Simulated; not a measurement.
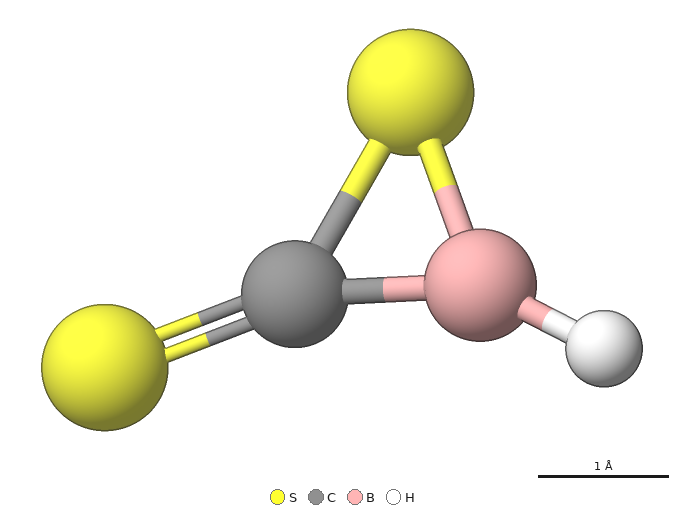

The picture shows the input geometry.

The calculation was set up as follows.

```yaml
crystal:
  periodic: [false, false, false]
  atoms:
    - {symbol: S, position_ang: [-0.641066, -1.709026, 1.332439]}
    - {symbol: C, position_ang: [-0.262434, -0.520636, 0.348548]}
    - {symbol: B, position_ang: [0.522069, 0.562878, -0.303611]}
    - {symbol: S, position_ang: [-1.077046, 0.388851, -1.020102]}
    - {symbol: H, position_ang: [1.508377, 1.204334, -0.398773]}
basis:
  gaussian: {orbitals: "6-31G*"}
hamiltonian: {xc: {name: r2SCAN}, dispersion: d3bjatm}
md: {timestep: 2 fs, n_steps: 50, ensemble: nvt_langevin, temperature: 500, initial_velocities: maxwell_boltzmann, friction: 0.01, seed: 96}
```

It was started with:

```sh
dft run in.yaml --threads 2 --pin off --events-out ev --progress --plain --max-ram 4352MiB
```

Output (its end):

```
mean field -23395.78697731 eV, -859.7793131821 hartree, gradient 1.6e-5 eV, S^2 0.000000; 1 other end points of the search recorded, 0 dependent functions left out
the calculation of the forces begins
reference -23395.78698507 eV, -859.7793134674 hartree; 22, 22 occupied and 48, 48 virtual orbitals, 764 factors
md step    50: t =   100.00 fs  T =   530.2 K  F+E_penalty+E_count = -23395.82174464 eV  E_kin = 0.342694 eV  (30 SCF iters, 3 dispersion substeps)
Total energy: -23395.82175240 eV, -859.7805911433 hartree
Atom 0 at    -0.142007    -1.684179     1.518392 Å, force    -0.411580     0.895942    -1.340752 eV/Å
Atom 1 at    -0.032309    -0.681827     0.265036 Å, force     0.215086    -0.562574     1.294240 eV/Å
Atom 2 at     0.553729     0.262816    -0.708359 Å, force     0.797169     0.461092    -0.708852 eV/Å
Atom 3 at    -1.178574     0.640736    -0.928365 Å, force     0.656750    -0.563624     0.483617 eV/Å
Atom 4 at     1.687461     0.601087    -1.103025 Å, force    -1.257424    -0.230836     0.271747 eV/Å
Dipole moment:     0.146025    -0.012489     0.001977 e Å
```

The run converged.

Run time: the calculation behind this (5 atoms in its input) took 99 s on 2 threads of Arm Neoverse V1. The host was shared with other jobs. The program was a development build.
